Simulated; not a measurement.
# A vibronic line shape

A model of a colour centre with displaced harmonic modes; the modes are chosen for illustration and stand for no material. The left panel shows two vibrations and how strongly an electronic transition excites each, the right one the spectrum that follows at 4 K. The transition without any vibration lies at 2.829 eV (dashed).

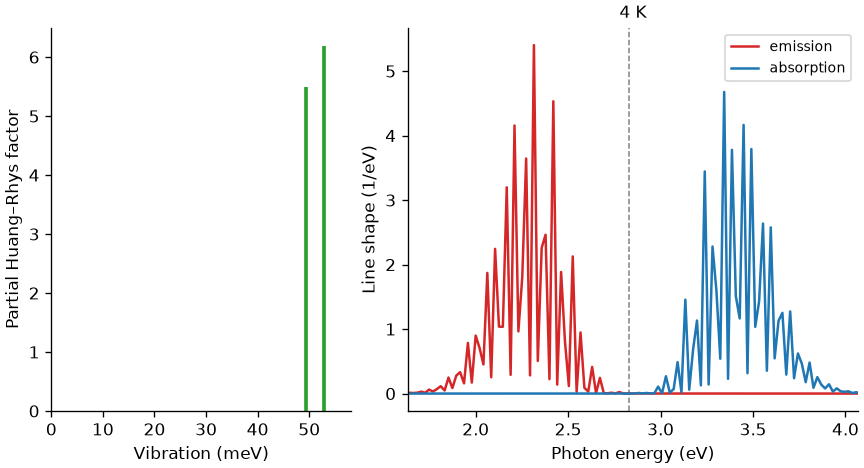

The Huang–Rhys factors add up to 11.69, the mean number of quanta that the transition leaves behind at low temperature. The mode at 52.9 meV carries the largest part of the relaxation energy, which is 0.60 eV in all. At absolute zero the zero-phonon line has a share exp(−11.69) = 8.4 × 10⁻⁶ of the line shape, before the factor of the photon energy that emission and absorption add, so the spectrum is all sideband. Emission peaks at 2.315 eV and absorption at 3.344 eV, on either side of the zero-phonon line.

Values given without a source come from calculations.

Run time: 1 s on 1 thread of Arm Neoverse N1, shared host (sum-sidebands (post-processing)).
